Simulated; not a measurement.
# Calculations on GeH₄BrF

### Relaxation

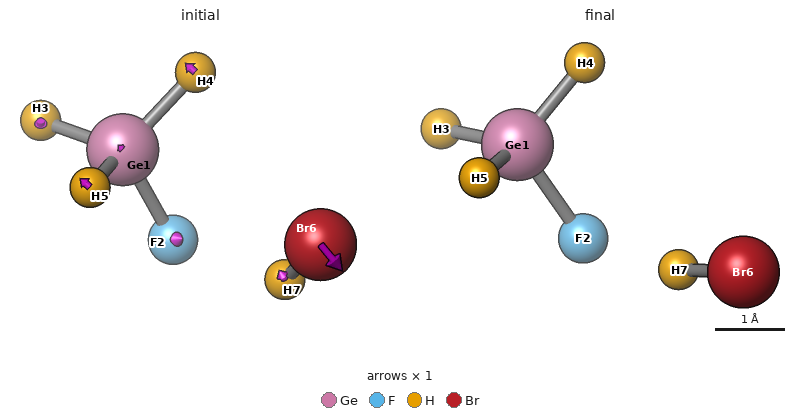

The structure of GeH4BrF before (left) and after (right) a relaxation, at one scale. The purple arrows give the displacements, at their true length.

The picture is a ball-and-stick view, seen from a free direction.

The run was meant to prepare an end point of a later path (reaction) calculation, from a guessed geometry; whether the relaxed structure still is that end point isn't judged here.

The calculation used RKS PBE/def2-SVP. Set-up: no spin polarisation; force threshold 0.03 eV/Å; at most 50 steps.

Describe what moved and what it gained.

Answer. The energy falls by 0.143 eV in 7 geometry steps. The largest force component goes from 1.5 to 0.016 eV/Å. The atom that moves furthest after the best rigid fit is Br6 (0.53 Å). By element the largest moves are Br 0.53 Å, F 0.26 Å, H 0.21 Å, Ge 0.11 Å. Among the contacts that change: Ge1–F2 1.728 → 1.788 Å, Br6–H7 1.506 → 1.454 Å, Ge1–H3 1.550 → 1.546 Å.

### Relaxation

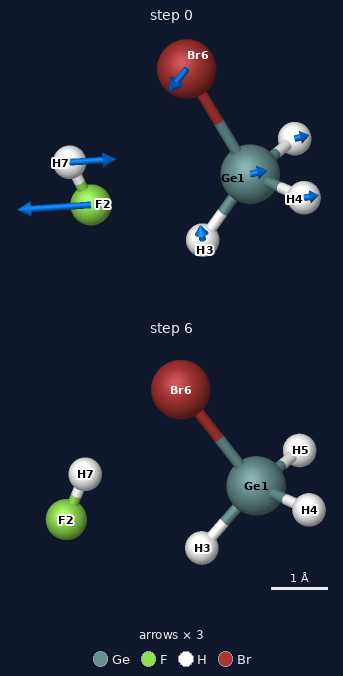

The structure of GeH4BrF before (top) and after (bottom) a relaxation, at one scale. The blue arrows give the displacements, 3 times their true length.

A ball-and-stick model, seen from a free direction.

The run was meant to prepare an end point of a later path (reaction) calculation, from a guessed geometry; whether the relaxed structure still is that end point isn't judged here.

These are results of RKS PBE/def2-SVP, not measurements. Set-up: no spin polarisation; force threshold 0.03 eV/Å; at most 50 steps.

Summarise the run.

Answer. After 5 accepted moves (6 points after the start) the energy has fallen by 0.244 eV. The largest force component goes from 0.47 to 0.024 eV/Å. The line search rejected the trial step at point 2 of the run, counted from 0. F2 moves most after the best rigid fit: 0.44 Å. Largest moves by element: F 0.44 Å, H 0.28 Å, Br 0.18 Å, Ge 0.11 Å. Among the contacts that change: Ge1–Br6 2.390 → 2.359 Å, F2–H7 0.931 → 0.944 Å, Ge1–H3 1.530 → 1.538 Å. Among the angles between lasting bonds that change: H3–Ge1–Br6 117.8° → 105.8°, H4–Ge1–Br6 102.7° → 105.9°.

### Path

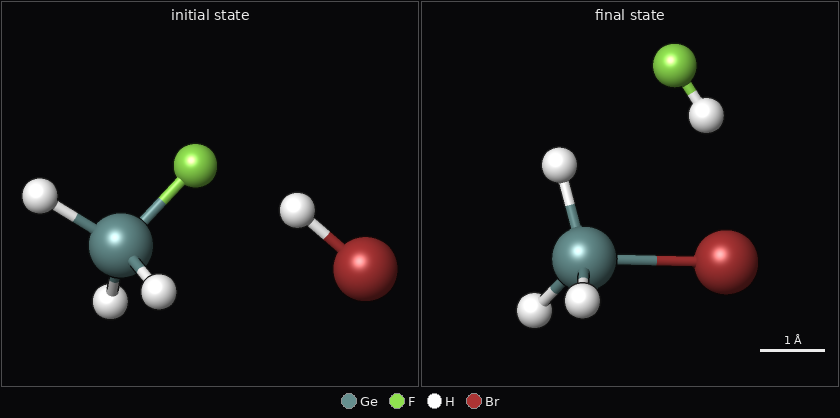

The two relaxed end points of a path for GeH4BrF. A ball-and-stick model, seen from a free direction.

Theory: RKS PBE/def2-SVP.

Set-up: 5 movable images; climbing image; force threshold 0.03 eV/Å; iteration limit 60.

Start:
```xyz
7

Ge    0.2735    0.0000   -0.2046
F    -0.0252    0.0000    1.5586
H     1.8143    0.0000   -0.3334
H    -0.3722    1.2941   -0.7481
H    -0.3722   -1.2941   -0.7481
Br   -3.2569    0.0000    1.8336
H    -1.8079    0.0000    1.9517
```

End:
```xyz
7

Ge   -0.4092   -0.0001   -0.5328
F     0.0508    0.0000    2.8832
H     0.7529   -0.0002    0.4747
H    -0.4701    1.2792   -1.3979
H    -0.4700   -1.2791   -1.3982
Br   -2.3811   -0.0003    0.7617
H    -0.8198    0.0005    2.5190
```

**What barrier does the band find between them, and by what path?**

The highest point, image 3, lies 72.0 kJ/mol above the start and 77.1 kJ/mol above the end; the end is at −5.2 kJ/mol relative to the start. Breaking: Br6–H7 (1.45 → 1.82 at the top → 2.35 Å), Ge1–F2 (1.79 → 2.11 at the top → 3.45 Å). Forming: F2–H7 (1.83 → 1.06 at the top → 0.94 Å), Ge1–Br6 (4.08 → 2.75 at the top → 2.36 Å). The band is converged. At the top, the vibrational analysis gives one imaginary mode (224i cm⁻¹), as a transition state must have.

Energies of the converged images:

```json
{"image": "0", "path (Å)": "0.00", "E (kJ/mol)": "0.0"}
{"image": "1", "path (Å)": "0.56", "E (kJ/mol)": "3.0"}
{"image": "2", "path (Å)": "1.12", "E (kJ/mol)": "34.2"}
{"image": "3", "path (Å)": "1.68", "E (kJ/mol)": "72.0"}
{"image": "4", "path (Å)": "2.25", "E (kJ/mol)": "47.9"}
{"image": "5", "path (Å)": "2.81", "E (kJ/mol)": "10.3"}
{"image": "6", "path (Å)": "3.38", "E (kJ/mol)": "-5.2"}
```

The geometry at the top of the path:

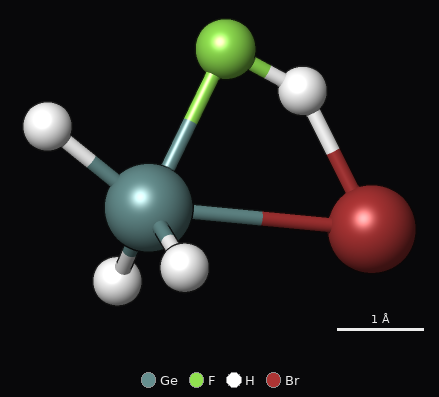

The run took 58 s on 2 threads of Intel(R) Xeon(R) Platinum 8259CL CPU @ 2.50GHz (Skylake/Cascade Lake), on a shared host, peak memory 0.17 GiB.
